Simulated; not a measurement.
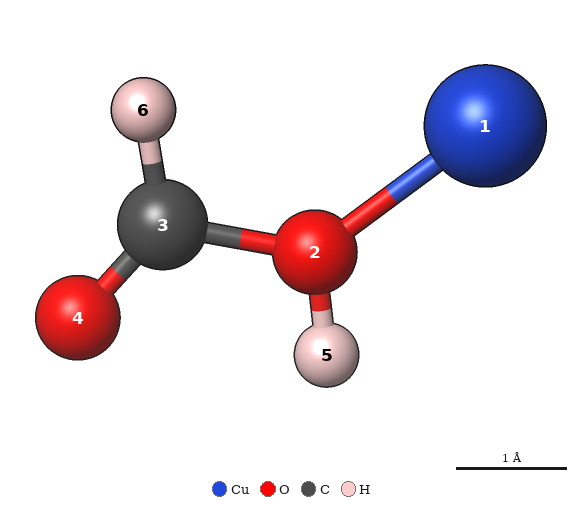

Orthographic view with a scale bar. The species has charge +1 and is a spin singlet. The geometry was computed by an optimisation with PBE0-D4/def2-TZVP.

Write Cartesian coordinates in Å in the frame of the picture: x to the right, y up, z towards the viewer, origin at the mean of the atomic positions.

```xyz
6
CH2CuO2
Cu   2.13   0.96   0.26
O    0.57  -0.19  -0.06
C   -0.81   0.06   0.01
O   -1.59  -0.79  -0.21
H    0.68  -1.13  -0.30
H   -0.99   1.10   0.29
```

Run time: the PBE0-D4/def2-TZVP relaxation behind this (6 atoms in its input) took 18 s on 4 threads (processor not recorded). The program was a development build.
